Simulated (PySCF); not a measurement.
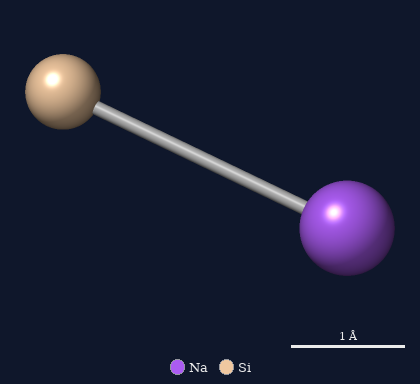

A diatomic species, drawn at its PBEsol/aug-cc-pVDZ(-PP) (UKS) bond length. The species has charge −1 and is a spin triplet. Singly occupied orbitals: π↑↑. Program: PySCF 2.14.0; Na aug-cc-pVDZ, Si aug-cc-pV(D+d)Z; non-relativistic.

Give the equilibrium distance, the harmonic wavenumber and the dissociation energy to ground-configuration atoms with B97-3/aug-cc-pVDZ(-PP) (UKS); PBEsol/aug-cc-pVDZ(-PP) (UKS).

The species is NaSi(-).

| level | r_e (Å) | ω_e (cm⁻¹) | D_e (eV) |
| --- | --- | --- | --- |
| B97-3/aug-cc-pVDZ(-PP) (UKS) | 2.902 | 188 | 1.12 |
| PBEsol/aug-cc-pVDZ(-PP) (UKS) | 2.871 | 194 | 1.12 |

The determinant isn't a pure spin state (⟨S²⟩ up to 2.51).
